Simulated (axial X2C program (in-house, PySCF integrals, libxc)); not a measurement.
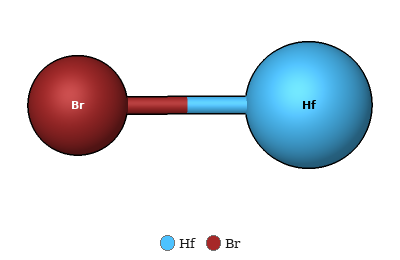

Figure 1. The molecule at the reference distance of 2.449 Å.

**Relativistic diatomic calculation, with input and output: HfBr**

HfBr, single determinant with Ω = 5/2. Level asked for: PW91, two-component X2C with atomic mean-field Coulomb and Gaunt terms, Hf dyall-cv3z, Br dyall-cv3z (cores contracted) (axial X2C program (in-house, PySCF integrals, libxc)).

Input:
```
{"zs": [72, 35], "q": 0, "bas": ["dyall-cv3z", "dyall-cv3z"], "levels": ["PBE0", "HF", "PW91"], "cc": true, "r0": 2.66, "thr": -1.0, "nmax": 90, "npts": 10, "nst": 2, "ntry": 6}
```

The line is the task of a batch: nuclear charges, charge, bases, the levels to run, a first guess of the distance and further settings. This report covers PW91 with spin-orbit coupling. The log is that of the reference distance 2.449 Å.

Hardware: 1 thread of Arm Neoverse V1, 24 GiB of memory available, shared host.

The run was one of a batch that the task file lists, launched with:
```bash
python <driver script> task.json out
```

Output:
```
two-component X2C + atomic mean field  PW91
basis functions 287  fitting functions 1490  grid points 5802
iter        total energy     max residual
   1     -17683.936355986     3.19e-01
   2     -17683.942461127     2.44e-02
   3     -17683.943613088     9.45e-02
   4     -17683.945829454     9.94e-03
   5     -17683.945875997     7.26e-03
   6     -17683.945894281     4.90e-03
   7     -17683.945917084     2.30e-03
   8     -17683.945922577     2.75e-04
   9     -17683.945924806     4.45e-04
  10     -17683.945924930     8.42e-05
  11     -17683.945925014     8.24e-05
  12     -17683.945925028     2.70e-05
  13     -17683.945925029     4.03e-06
converged
one-electron -25385.99397864  Coulomb 7578.80651171  exact exchange 0.00000000  xc functional -407.57361357  nuclear repulsion 544.51881238  atomic mean-field constant -13.70365691
```

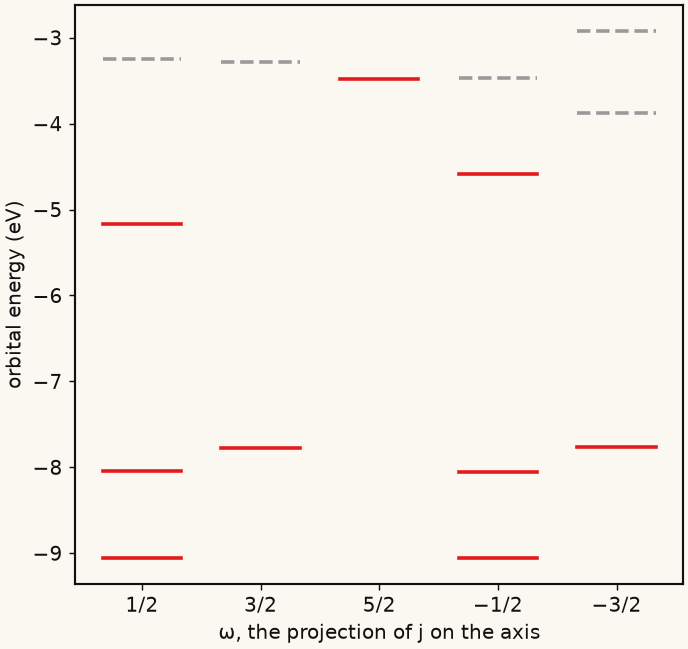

Figure 2. Orbital energies near the frontier at 2.45 Å, filled (solid) and empty (dashed). The highest filled spinor (5/2; 100 % Hf d) lies at −3.48 eV, the lowest empty one (−3/2; 99 % Hf d) at −3.88 eV.

Outcome:

| quantity | value |
| --- | --- |
| outcome | not converged in a step after the SCF shown |
| wall time | 6.2 s |
| peak memory | 0.86 GiB |

Diagnosis:

The SCF whose log is shown converged, but a later step did not. The run therefore gave no full result.
